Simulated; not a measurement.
**Geometry relaxation, with input and output: Na₂Bi**

System: Na₂Bi (3 atoms in the cell).
Method: DFT PBE, scalar-relativistic, plane waves, PAW, no spin polarisation.

The structure was made by a generator, so it may or may not be a known phase. Figures and captions count atoms from 1; the log counts them from 0 in places.

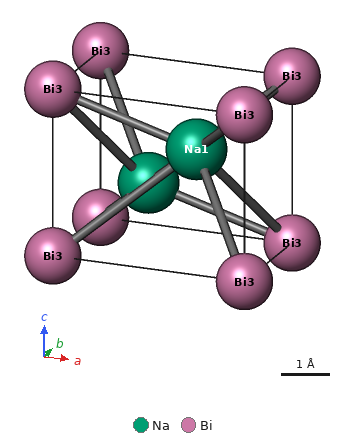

*The starting structure (ball-and-stick view of the cell of the calculation, seen slightly off an axis; atoms are numbered from 1 in the order of the input).*

### Summary

```tsv
quantity	value
outcome	converged
space group (tolerance 0.01 Å)	P-3m1 (164)
electrons treated	33
free energy	−15370.3923 eV
Fermi energy	5.656 eV
gap on the k-point mesh	none (metallic)
pressure	0.00 GPa
final volume	87.88 Å³
largest force (length of the vector) at the end	under 0.001 eV/Å
final cell	a = 5.338 Å, b = 5.338 Å, c = 3.561 Å, α = 90.00°, β = 90.00°, γ = 120.00°
hardware	1 thread of Intel Xeon (Sapphire Rapids), 192 GiB of memory available, shared host
wall time	94 s
peak memory	0.66 GiB
```

### Remarks

Spin–orbit coupling is left out, which matters for Bi.

### Input
```yaml
crystal:
  lattice:
    - [5.33127814, 2.3e-09, 0.0]
    - [-2.665639072, 4.6170223028, 0.0]
    - [0.0, 0.0, 3.5524188761]
  atoms:
    - { symbol: Na, position: [0.6666666667, 0.3333333333, 0.6646012889] }
    - { symbol: Na, position: [0.3333333333, 0.6666666667, 0.3353987111] }
    - { symbol: Bi, position: [0.0, 0.0, 0.0] }
basis:
  ecutwfc: 420
kpoints:
  mp_grid: { grid: [12, 12, 14] }
hamiltonian:
  xc: pbe
scf:
  occupations: { method: fermi_dirac, width: 0.15 }
output:
  forces: true
  stress: true
  eigenvalues: true
relax:
  adjacent_minimum: "off"
  f_tol: 0.001
  max_steps: 60
  cell: { stress_tol: 0.01 }
```

Launched with:
```bash
dft run input.yaml --threads 1 --pin off --max-ram 2048MiB --backend cpu --events-out ev --progress --plain --runs-dir out
```

### Output
```
Engine: dft, x86_64-unknown-linux-gnu
Pseudopotentials: kind: paw
Pseudopotential: Na, paw, valence charge 9, recommended cutoff 420 eV (normal), Na.paw
Pseudopotential: Bi, paw, valence charge 15, recommended cutoff 420 eV (normal), Bi.paw
Functional definition: PBE
  parameter kappa = 0.804
  parameter beta = 0.06672455060314922
  exchange = pbe_x(kappa = kappa, mu = beta*pi^2/3)
  correlation = pbe_c(beta = beta)
Crystal: 3 atoms, lattice volume = 87.441 Å³
Basis set: ecut = 420 eV, 1721 PW (Γ), exchange–correlation on 72×72×48 points (8 copies of the dense FFT grid, shifted against one another)
Bands: 21, of which v1, the nominal top of the filled ones, is band 17 counted from 1 (16 counted from 0)
Symmetry: 12 space group operations
Space group: P-3m1 (ITA 164), of the structure as read, at distance tolerance 4.4e-5 Å
k-points: 224 of 2016
Non-local potential: Na, projectors of the file, l = 0: 3, l = 1: 2, l = 2: 1
Non-local potential: Bi, projectors of the file, l = 0: 2, l = 1: 2, l = 2: 2, l = 3: 2
PAW form: soft (Blöchl's): semilocal exchange-correlation on the pseudo side does not see the compensation charge
PAW one-centre angular grid: Na, 110 points (default); XC on 64 Gauss nodes
PAW one-centre angular grid: Bi, 590 points (default); XC on 64 Gauss nodes
Initial density: superposition of atomic densities (neutral atoms: chi_scale 0, normalization atom), corrected by the library's trained network
Initial wavefunctions: pseudopotential atomic-orbital guess
Functional: x = pbe(κ = 0.804, μ = 0.2195149727645171), c = pbe(β = 0.06672455060314922)
SCF iter   1: F=—  HF=-15370.393706 eV  |F-HF|=—  |Δ(HF+E_count)|=         —  Δρ=9.34e-4  dr2=1.06e-3  ethr=1.77e-3  ⟨swp⟩=5.7  Hψ=20606  notcnv=0
preconditioner: auto → Kerker (q_TF=auto, 2.319 Å⁻¹)  [metal: Δε(μ)=0.006 eV  Ē_g=5.313 eV  σ=0.150 eV  W_gap=0.01  n_scr=20 (ndim 8)  ℏωp=8.9 eV  f_vac=0.000  D(μ)=1.04/eV (n_scr^D=6)]
SCF iter   2: F=—  HF=-15370.392125 eV  |F-HF|=—  |Δ(HF+E_count)|=   1.58e-3  Δρ=5.56e-4  dr2=5.90e-4  ethr=3.21e-6  ⟨swp⟩=2.1  Hψ=9895  notcnv=0
SCF iter   3: F=—  HF=-15370.392128 eV  |F-HF|=—  |Δ(HF+E_count)|=   3.03e-6  Δρ=2.90e-4  dr2=1.94e-4  ethr=1.79e-6  ⟨swp⟩=2.2  Hψ=5361  notcnv=0
SCF iter   4: F=—  HF=-15370.392114 eV  |F-HF|=—  |Δ(HF+E_count)|=   1.36e-5  Δρ=8.48e-5  dr2=9.06e-6  ethr=5.89e-7  ⟨swp⟩=2.0  Hψ=5511  notcnv=0
SCF iter   5: F=—  HF=-15370.392124 eV  |F-HF|=—  |Δ(HF+E_count)|=   9.75e-6  Δρ=4.06e-5  dr2=1.90e-6  ethr=2.75e-8  ⟨swp⟩=2.0  Hψ=8028  notcnv=0
SCF iter   6: F=—  HF=-15370.392123 eV  |F-HF|=—  |Δ(HF+E_count)|=   3.97e-7  Δρ=1.34e-5  dr2=1.80e-7  ethr=5.75e-9  ⟨swp⟩=2.0  Hψ=8422  notcnv=0
SCF iter   7: F=-15370.392123 eV  HF=-15370.392123 eV  |F-HF|=9.26e-10  |Δ(HF+E_count)|=   1.67e-8  Δρ=2.97e-6  dr2=5.11e-9  ethr=3.03e-10  ⟨swp⟩=5.9  Hψ=17747  notcnv=0
SCF 1 converged in 7 iterations: F = -15370.392123 eV  dr2 = 5.11e-9
  greatest PAW one-centre occupation: 0.999 electrons in one spin orbital (limit 2), on the Na atom at site 1 (counted from 0), in its partial waves of l = 0
relax step   1: F+E_penalty+E_count = -15370.39212343 eV  Δ(F+E_penalty+E_count) = +0.000e0 eV  max|allowed force component| = 2.091e-3 eV/Å  Δτ_max = 0.0000 Å  P = +0.103 GPa  Ω = 87.441 Å³  (7 SCF iters, dr2 threshold 1.00e-7 eV, accepted)
Crystal: 3 atoms, lattice volume = 87.670 Å³
Initial density: handed on by an earlier stage of this run
Initial wavefunctions: those handed on with the density
iter 1 solved again at ethr=3.70e-8 eV; its pass at ethr=3.10e-3 eV (dr2=1.22e-5 eV) is discarded
SCF iter   1: F=—  HF=-15370.392209 eV  |F-HF|=—  |Δ(HF+E_count)|=         —  Δρ=8.99e-5  dr2=1.21e-5  ethr=3.70e-8  ⟨swp⟩=3.0  Hψ=27261  notcnv=0
preconditioner: auto → Kerker (q_TF=auto, 2.318 Å⁻¹)  [metal: Δε(μ)=0.009 eV  Ē_g=5.310 eV  σ=0.150 eV  W_gap=0.02  n_scr=20 (ndim 8)  ℏωp=8.9 eV  f_vac=0.000  D(μ)=1.05/eV (n_scr^D=6)]
SCF iter   2: F=—  HF=-15370.392225 eV  |F-HF|=—  |Δ(HF+E_count)|=   1.56e-5  Δρ=5.18e-5  dr2=4.74e-6  ethr=3.68e-8  ⟨swp⟩=1.0  Hψ=4713  notcnv=0
SCF iter   3: F=—  HF=-15370.392223 eV  |F-HF|=—  |Δ(HF+E_count)|=   1.64e-6  Δρ=1.23e-5  dr2=2.95e-7  ethr=1.44e-8  ⟨swp⟩=2.0  Hψ=5289  notcnv=0
SCF iter   4: F=-15370.392223 eV  HF=-15370.392223 eV  |F-HF|=2.05e-9  |Δ(HF+E_count)|=   1.03e-7  Δρ=5.17e-6  dr2=2.71e-8  ethr=1.46e-10  ⟨swp⟩=6.2  Hψ=20848  notcnv=0
SCF 2 converged in 4 iterations: F = -15370.392223 eV  dr2 = 2.71e-8
relax step   2: F+E_penalty+E_count = -15370.39222307 eV  Δ(F+E_penalty+E_count) = -9.964e-5 eV  max|allowed force component| = 8.372e-5 eV/Å  Δτ_max = 0.0008 Å  P = +0.046 GPa  Ω = 87.670 Å³  energy of the carried Pulay correction = -1.755e-5 eV  (4 SCF iters, dr2 threshold 4.82e-8 eV, accepted)
Crystal: 3 atoms, lattice volume = 87.854 Å³
iter 1 solved again at ethr=1.90e-8 eV; its pass at ethr=3.10e-3 eV (dr2=6.29e-6 eV) is discarded
SCF iter   1: F=—  HF=-15370.392220 eV  |F-HF|=—  |Δ(HF+E_count)|=         —  Δρ=6.14e-5  dr2=7.15e-6  ethr=1.90e-8  ⟨swp⟩=3.0  Hψ=27128  notcnv=0
preconditioner: auto → Kerker (q_TF=auto, 2.317 Å⁻¹)  [metal: Δε(μ)=0.012 eV  Ē_g=5.302 eV  σ=0.150 eV  W_gap=0.02  n_scr=20 (ndim 8)  ℏωp=8.9 eV  f_vac=0.000  D(μ)=1.05/eV (n_scr^D=6)]
SCF iter   2: F=—  HF=-15370.392239 eV  |F-HF|=—  |Δ(HF+E_count)|=   1.84e-5  Δρ=3.60e-5  dr2=2.79e-6  ethr=1.90e-8  ⟨swp⟩=1.6  Hψ=5142  notcnv=0
SCF iter   3: F=—  HF=-15370.392238 eV  |F-HF|=—  |Δ(HF+E_count)|=   9.13e-7  Δρ=9.31e-6  dr2=1.79e-7  ethr=8.45e-9  ⟨swp⟩=2.0  Hψ=5281  notcnv=0
SCF iter   4: F=—  HF=-15370.392238 eV  |F-HF|=—  |Δ(HF+E_count)|=   5.58e-8  Δρ=3.62e-6  dr2=1.41e-8  ethr=5.43e-10  ⟨swp⟩=2.0  Hψ=7972  notcnv=0
SCF iter   5: F=-15370.392238 eV  HF=-15370.392238 eV  |F-HF|=8.13e-10  |Δ(HF+E_count)|=   2.01e-9  Δρ=1.17e-6  dr2=2.22e-9  ethr=2.60e-11  ⟨swp⟩=5.4  Hψ=15576  notcnv=0
SCF 3 converged in 5 iterations: F = -15370.392238 eV  dr2 = 2.22e-9
relax step   3: F+E_penalty+E_count = -15370.39223789 eV  Δ(F+E_penalty+E_count) = -1.482e-5 eV  max|allowed force component| = 1.075e-3 eV/Å  Δτ_max = 0.0004 Å  P = +0.002 GPa  Ω = 87.854 Å³  energy of the carried Pulay correction = -3.169e-5 eV  (5 SCF iters, dr2 threshold 8.58e-9 eV, accepted)
Crystal: 3 atoms, lattice volume = 87.881 Å³
iter 1 solved again at ethr=3.55e-8 eV; its pass at ethr=3.10e-3 eV (dr2=1.17e-5 eV) is discarded
SCF iter   1: F=—  HF=-15370.392227 eV  |F-HF|=—  |Δ(HF+E_count)|=         —  Δρ=1.56e-4  dr2=1.23e-5  ethr=3.55e-8  ⟨swp⟩=2.9  Hψ=23485  notcnv=0
preconditioner: auto → Kerker (q_TF=auto, 2.317 Å⁻¹)  [metal: Δε(μ)=0.010 eV  Ē_g=5.301 eV  σ=0.150 eV  W_gap=0.02  n_scr=20 (ndim 8)  ℏωp=8.9 eV  f_vac=0.000  D(μ)=1.05/eV (n_scr^D=6)]
SCF iter   2: F=—  HF=-15370.392247 eV  |F-HF|=—  |Δ(HF+E_count)|=   1.98e-5  Δρ=8.75e-5  dr2=4.56e-6  ethr=3.55e-8  ⟨swp⟩=1.0  Hψ=4707  notcnv=0
SCF iter   3: F=—  HF=-15370.392236 eV  |F-HF|=—  |Δ(HF+E_count)|=   1.07e-5  Δρ=1.02e-5  dr2=1.17e-7  ethr=1.38e-8  ⟨swp⟩=2.0  Hψ=7352  notcnv=0
SCF iter   4: F=—  HF=-15370.392239 eV  |F-HF|=—  |Δ(HF+E_count)|=   2.68e-6  Δρ=3.01e-6  dr2=8.17e-9  ethr=3.54e-10  ⟨swp⟩=2.8  Hψ=8139  notcnv=0
SCF iter   5: F=—  HF=-15370.392239 eV  |F-HF|=—  |Δ(HF+E_count)|=  8.59e-10  Δρ=1.14e-6  dr2=1.17e-9  ethr=2.47e-11  ⟨swp⟩=2.0  Hψ=7899  notcnv=0
SCF iter   6: F=—  HF=-15370.392239 eV  |F-HF|=—  |Δ(HF+E_count)|=   1.36e-9  Δρ=4.04e-7  dr2=1.59e-10  ethr=3.55e-12  ⟨swp⟩=2.0  Hψ=8007  notcnv=0
SCF iter   7: F=-15370.392239 eV  HF=-15370.392239 eV  |F-HF|=1.46e-11  |Δ(HF+E_count)|=  1.31e-10  Δρ=1.22e-7  dr2=1.61e-11  ethr=1.00e-12  ⟨swp⟩=4.8  Hψ=16641  notcnv=0
SCF 4 converged in 7 iterations: F = -15370.392239 eV  dr2 = 1.61e-11
relax step   4: F+E_penalty+E_count = -15370.39223903 eV  Δ(F+E_penalty+E_count) = -1.140e-6 eV  max|allowed force component| = 4.701e-5 eV/Å  Δτ_max = 0.0027 Å  P = +0.001 GPa  Ω = 87.881 Å³  energy of the carried Pulay correction = -3.369e-5 eV  (7 SCF iters, dr2 threshold 7.22e-11 eV, accepted)
Initial wavefunctions: pseudopotential atomic-orbital guess (no wavefunctions were taken with the density)
iter 1 solved again at ethr=2.81e-7 eV; its pass at ethr=3.10e-3 eV (dr2=9.28e-5 eV) is discarded
SCF iter   1: F=—  HF=-15370.391769 eV  |F-HF|=—  |Δ(HF+E_count)|=         —  Δρ=1.69e-4  dr2=5.31e-7  ethr=2.81e-7  ⟨swp⟩=3.7  Hψ=34025  notcnv=0
preconditioner: auto → Kerker (q_TF=auto, 2.317 Å⁻¹)  [metal: Δε(μ)=0.011 eV  Ē_g=5.300 eV  σ=0.150 eV  W_gap=0.02  n_scr=20 (ndim 8)  ℏωp=8.9 eV  f_vac=0.000  D(μ)=1.05/eV (n_scr^D=6)]
SCF iter   2: F=—  HF=-15370.392152 eV  |F-HF|=—  |Δ(HF+E_count)|=   3.83e-4  Δρ=8.56e-5  dr2=1.35e-7  ethr=1.61e-9  ⟨swp⟩=2.1  Hψ=8335  notcnv=0
SCF iter   3: F=—  HF=-15370.392272 eV  |F-HF|=—  |Δ(HF+E_count)|=   1.20e-4  Δρ=2.27e-6  dr2=9.24e-10  ethr=4.08e-10  ⟨swp⟩=2.0  Hψ=8096  notcnv=0
SCF iter   4: F=—  HF=-15370.392272 eV  |F-HF|=—  |Δ(HF+E_count)|=   7.57e-8  Δρ=4.69e-7  dr2=3.42e-10  ethr=2.80e-12  ⟨swp⟩=2.4  Hψ=7946  notcnv=0
SCF iter   5: F=—  HF=-15370.392272 eV  |F-HF|=—  |Δ(HF+E_count)|=  3.57e-10  Δρ=1.63e-7  dr2=6.40e-11  ethr=1.04e-12  ⟨swp⟩=2.0  Hψ=5225  notcnv=0
SCF iter   6: F=—  HF=-15370.392272 eV  |F-HF|=—  |Δ(HF+E_count)|=  2.91e-11  Δρ=4.58e-8  dr2=3.08e-12  ethr=1.00e-12  ⟨swp⟩=1.1  Hψ=4722  notcnv=0
SCF iter   7: F=-15370.392272 eV  HF=-15370.392272 eV  |F-HF|=3.64e-12  |Δ(HF+E_count)|=    0.00e0  Δρ=2.51e-8  dr2=8.40e-13  ethr=1.00e-12  ⟨swp⟩=5.7  Hψ=18443  notcnv=0
SCF 5 converged in 7 iterations: F = -15370.392272 eV  dr2 = 8.40e-13
relax step   5: F+E_penalty+E_count = -15370.39227241 eV  Δ(F+E_penalty+E_count) = -3.338e-5 eV  max|allowed force component| = 5.045e-5 eV/Å  Δτ_max = 0.0000 Å  P = +0.001 GPa  Ω = 87.881 Å³  stress off target by 2.17e-3 GPa  SCF on the basis re-selected at this cell (its energy is not comparable with the rows above)  (7 SCF iters)
```

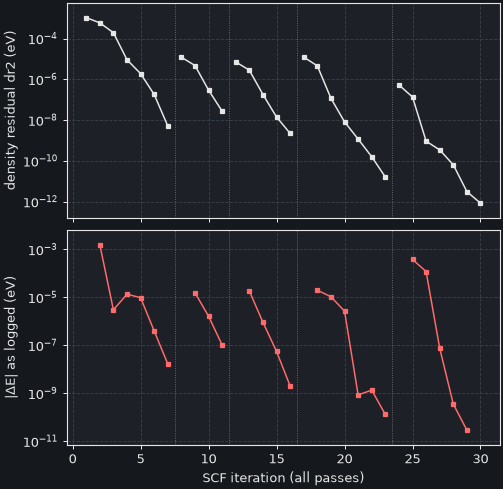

*Convergence of the self-consistent field: density residual dr2 and size of the energy change against the SCF iteration. The dotted lines part the SCF passes of the relaxation: geometry steps, rejected trials and re-solves on a re-selected basis.*

The 5 passes take 4 to 7 iterations each, 30 in all.

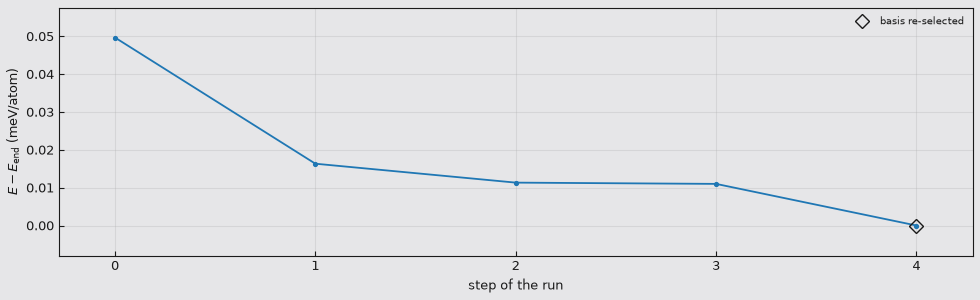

*Progress of the relaxation, step by step (the first geometry is step 0 here and step 1 in the log).*

The energy falls by next to nothing (0.0 meV per atom) in 3 geometry steps. Largest force component: 0.0021 eV/Å at the start, under 0.0001 eV/Å at the end. Pressure: 0.10 GPa at the start and 0.00 GPa at the end. The atoms keep their places relative to the cell (all moves are under 0.005 Å). A last SCF at the same geometry on a re-selected plane-wave basis shifts the energy by next to nothing (0.0 meV per atom).

```
basis re-selected at this cell: Δ(F+E_penalty+E_count) = -3.338e-5 eV, ΔP = -0.000 GPa vs the last step (what re-selecting the basis moved, of the pressure what is left beyond the Pulay correction that the steps carried, after the strain that the cell walked since its last selection, with what the two solves' SCF thresholds leave and, on support functions, any second-order correction that the steps lacked; it is no measure of the basis error at this ecutwfc). This SCF's stress stands 2.17e-3 GPa from its target on what of the cell is left free (relax.cell.stress_tol is 1.00e-2 GPa) and its largest allowed force component is 5.05e-5 eV/Å (relax.f_tol is 1.00e-3 eV/Å): within both
SCF converged after 7 iterations
Free energy (F): -15370.392272 eV
Harris-Foulkes:  -15370.392272 eV  (|F-HF|=3.64e-12)
Internal energy: -15370.317810 eV  (E = F + TS)
E sigma→0 (E₀):  -15370.355041 eV
Entropy (-TS):   -0.074463 eV (-24.821 meV/atom)
Fermi energy:    5.655800 eV
--- Per-component energies (eV) ---
  E_band       = -568.296708
  E_kinetic    = 544.284249
  E_local      = -4224.963141  (includes V_loc(G=0)·N_el)
  E_nonlocal   = 788.595653
  E_hartree    = 1466.841278
  E_xc         = -228.651342
  E_vxc        = -243.831455  (∫ρ·V_xc dr)
  E_paw        = -11189.831950  (= ΣΔE_a)
  E_vpaw       = -366.064099  (= ΣTr[D̂ρ^β])
  E_aug_tail   = -0.000489  (compensation charges beyond the density's cutoff)
  E_ewald      = -2526.592068
  E_smearing   = -0.074463  (= −TS)
  E_closure    = 0.000000  (closes the sum)
  Σ components = -15370.392272   (vs F -15370.392272, Δ=0.00e0)
--- Forces (eV/Å), atoms counted from 1 ---
  atom   1  Na     0.00000000     0.00000000     0.00005045
  atom   2  Na    -0.00000000    -0.00000000    -0.00005045
  atom   3  Bi     0.00000000     0.00000000     0.00000000
  max |Σ_I F_I| component: 2.31e-18 eV/Å
--- Stress (GPa, compression-positive) ---
        0.002174      -0.000000      -0.000000
        0.000000       0.002174       0.000000
       -0.000000       0.000000      -0.002073
  P = ⅓ Tr σ = 0.0008 GPa (0.008 kbar)
--- Band table (eV; the first three rows and the last of 224) ---
  k-point 0: bands = ["-47.0400", "-47.0343", "-18.9780", "-18.9780", "-18.9542", "-18.9452", "-18.9369", "-18.9369", "-16.5057", "-16.3976", "-16.3976", "-16.3304", "-16.3304", "-5.0416", "4.5298", "4.5298", "5.2918", "8.5765", "8.5765", "8.6857", "10.1716"]
  k-point 1: bands = ["-47.0399", "-47.0343", "-18.9776", "-18.9776", "-18.9556", "-18.9468", "-18.9369", "-18.9369", "-16.4995", "-16.3995", "-16.3995", "-16.3302", "-16.3302", "-4.9959", "4.5840", "4.5840", "5.3128", "8.1099", "8.6278", "8.6278", "10.1884"]
  k-point 2: bands = ["-47.0396", "-47.0342", "-18.9764", "-18.9764", "-18.9596", "-18.9514", "-18.9372", "-18.9372", "-16.4823", "-16.4047", "-16.4047", "-16.3298", "-16.3298", "-4.8621", "4.7431", "4.7431", "5.2988", "7.0928", "8.7818", "8.7818", "10.3088"]
  k-point 223: bands = ["-47.0359", "-47.0359", "-18.9878", "-18.9878", "-18.9736", "-18.9469", "-18.9469", "-18.9345", "-16.4360", "-16.4360", "-16.3805", "-16.3271", "-16.3271", "-3.6660", "2.8937", "4.6930", "4.6930", "7.5045", "7.5045", "11.3413", "11.3413"]
--- Relaxed structure (4 steps of the walk, 4 accepted, 1 SCFs on fresh bases) ---
  F+E_penalty+E_count = -15370.39227241 eV   max|allowed force component| = 5.045e-5 eV/Å   (the final SCF, on the basis selected at the relaxed cell)
  cell:  # Å, volume = 87.8806 Å³
    - [5.337901040887363, 2.307563251732974e-9, 8.05237556969659e-43]
    - [-2.66895052244209, 4.622757903142072, 1.61313813492976e-33]
    - [-2.2316101750882813e-85, 1.2411771017116132e-33, 3.5614029083500447]
  atoms:
    - { symbol: Na, position: [0.6666666666666666, 0.3333333333333333, 0.6652370748538677] }
    - { symbol: Na, position: [0.3333333333333333, 0.6666666666666667, 0.33476292514613243] }
    - { symbol: Bi, position: [-3.776964017611322e-37, -3.765818402527651e-36, 1.0173370223688154e-20] }
```

### Trajectory as extended XYZ (Å, eV, eV/Å), 5 frames, from step=1 to step=5
```
3
Lattice="5.3313 0.0000 0.0000 -2.6656 4.6170 0.0000 0.0000 0.0000 3.5524" Properties=species:S:1:pos:R:3:forces:R:3 step=1 energy=-15370.39212 pressure_GPa=0.10
Na    2.6656    1.5390    2.3609    0.0000   0.0000  -0.0021
Na    0.0000    3.0780    1.1915    0.0000   0.0000   0.0021
Bi    0.0000    0.0000    0.0000    0.0000   0.0000   0.0000
3
Lattice="5.3347 0.0000 0.0000 -2.6673 4.6199 0.0000 0.0000 0.0000 3.5572" Properties=species:S:1:pos:R:3:forces:R:3 step=2 energy=-15370.39222 pressure_GPa=0.05
Na    2.6673    1.5400    2.3633    0.0000   0.0000  -0.0001
Na    0.0000    3.0800    1.1939    0.0000   0.0000   0.0001
Bi    0.0000    0.0000    0.0000    0.0000   0.0000   0.0000
3
Lattice="5.3376 0.0000 0.0000 -2.6688 4.6225 0.0000 0.0000 0.0000 3.5607" Properties=species:S:1:pos:R:3:forces:R:3 step=3 energy=-15370.39224 pressure_GPa=0.00
Na    2.6688    1.5408    2.3660    0.0000   0.0000   0.0011
Na    0.0000    3.0817    1.1947    0.0000   0.0000  -0.0011
Bi    0.0000    0.0000    0.0000    0.0000   0.0000   0.0000
3
Lattice="5.3379 0.0000 0.0000 -2.6690 4.6228 0.0000 0.0000 0.0000 3.5614" Properties=species:S:1:pos:R:3:forces:R:3 step=4 energy=-15370.39224 pressure_GPa=0.00
Na    2.6690    1.5409    2.3692    0.0000   0.0000   0.0000
Na    0.0000    3.0818    1.1922    0.0000   0.0000   0.0000
Bi    0.0000    0.0000    0.0000    0.0000   0.0000   0.0000
3
Lattice="5.3379 0.0000 0.0000 -2.6690 4.6228 0.0000 0.0000 0.0000 3.5614" Properties=species:S:1:pos:R:3:forces:R:3 step=5 energy=-15370.39227 pressure_GPa=0.00
Na    2.6690    1.5409    2.3692    0.0000   0.0000   0.0001
Na    0.0000    3.0818    1.1922    0.0000   0.0000  -0.0001
Bi    0.0000    0.0000    0.0000    0.0000   0.0000   0.0000
```

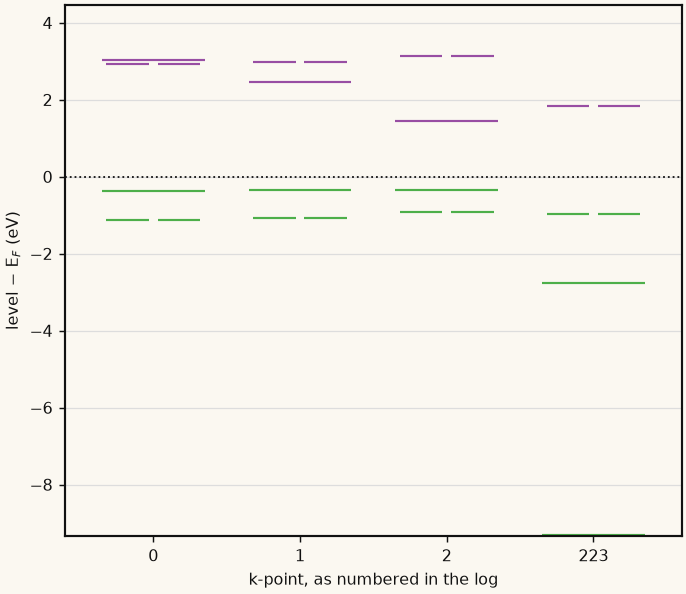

*Kohn–Sham levels near the Fermi level (dotted) at the few k-points that the log prints; levels within 0.02 eV of each other stand side by side.*

The system is metallic on the full mesh.
